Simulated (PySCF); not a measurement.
C5H8BrCl (charge −1): EPR calculation

The run: EPR calculation of C5H8BrCl, charge −1, multiplicity 2. Method and program: UKS B3LYP, def2-TZVP-core on Br, pcH-1 on C Cl H, non-relativistic, mean-field spin-orbit, GIAO (PySCF 2.14.0).

The run did not end well. It belongs to a series of runs on one base structure; here: electron added.

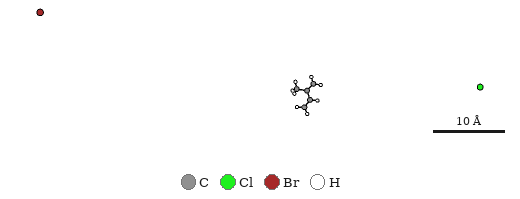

Fig. 1: The input geometry (ball-and-stick view, seen at a tilt). Sticks are drawn by distance; a stretched bond gets none, so the picture shows separate pieces.

Input
```
{"job": {"kind": "epr", "basis": "pcH-1"}, "charge": -1, "multiplicity": 2}
C     -1.184634     1.848327     0.852998
C     -0.852048     1.180433    -0.250818
C      0.580295     0.899571    -0.596486
C     -1.889539     0.709283    -1.159540
Cl   -25.279006     0.307710    11.427728
C     -1.687846     0.047431    -2.292923
Br    36.256091   -12.197588    -2.171126
H     -0.442554     2.211314     1.544556
H     -2.212097     2.053412     1.105669
H      0.844718     1.396249    -1.529435
H      1.243343     1.258425     0.187158
H      0.736327    -0.170377    -0.723171
H     -2.902917     0.938250    -0.851997
H     -0.704778    -0.207908    -2.650787
H     -2.509769    -0.266542    -2.913737
```

The first line tells a small driver script what to run in PySCF; the rest is the geometry in Å.

Machine: 1 CPU thread, shared host.

Command:
```bash
OMP_NUM_THREADS=1 python <driver script> task.json out
```

Output
```
UKS, coarse grid
  cycle   1  E = -3229.45869824  |g| = 1.57e+00
  cycle   2  E = -3204.44204472  |g| = 2.19e+00
  cycle   3  E = -3110.72270853  |g| = 5.43e+00
  cycle   4  E = -3229.10298282  |g| = 9.95e-01
  cycle   5  E = -3229.33053100  |g| = 6.00e-01
  cycle   6  E = -3229.49166129  |g| = 3.80e-01
  cycle   7  E = -3219.96622062  |g| = 1.44e+00
  cycle   8  E = -3219.40491068  |g| = 1.42e+00
  cycle   9  E = -3225.63838285  |g| = 1.06e+00
  cycle  10  E = -3227.70931212  |g| = 8.01e-01
[... 30 cycles left out ...]
UKS, final grid
[... 60 cycles left out ...]
again with level shift 0.25
[... 110 cycles left out ...]
  cycle 111  E = -3229.80279957  |g| = 7.63e-02
  cycle 112  E = -3229.80842884  |g| = 6.34e-02
  cycle 113  E = -3229.81144835  |g| = 5.44e-02
  cycle 114  E = -3229.81254225  |g| = 5.29e-02
  cycle 115  E = -3229.81280972  |g| = 5.43e-02
  cycle 116  E = -3229.81382860  |g| = 4.72e-02
  cycle 117  E = -3229.81191129  |g| = 6.47e-02
  cycle 118  E = -3229.81060312  |g| = 7.21e-02
  cycle 119  E = -3229.80992414  |g| = 7.46e-02
  cycle 120  E = -3229.81022856  |g| = 7.15e-02
E = -3229.81022856 Eh   <S^2> = 0.7523 (exact 0.7500)
```

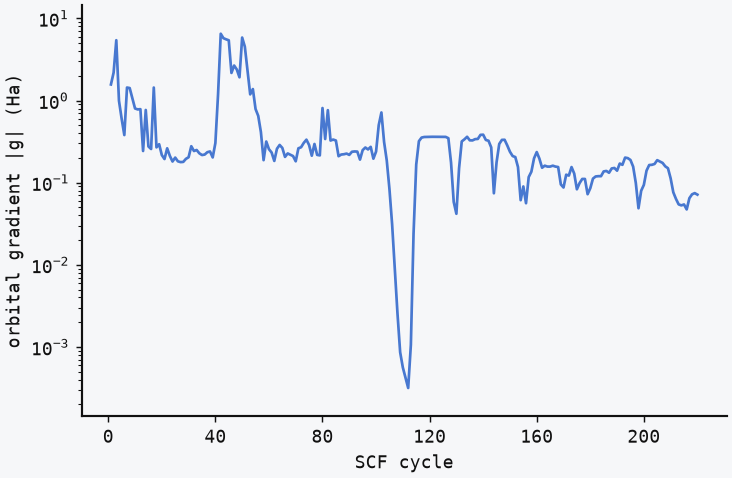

Fig. 2: Convergence of the self-consistent field: orbital gradient |g| against the SCF cycle. All cycles printed in the log are drawn one after another.

Outcome

| quantity | value |
| --- | --- |
| outcome | not converged |
| total energy | −3229.810229 hartree |
| ⟨S²⟩ | 0.752 |
| wall time | 16 min |
| peak memory | 0.94 GiB |

Diagnosis

The run did not converge. At least one of its steps failed, so the values that rest on that step are not results.

Hardware: one thread of Arm Neoverse V1. The machine was shared with other jobs.
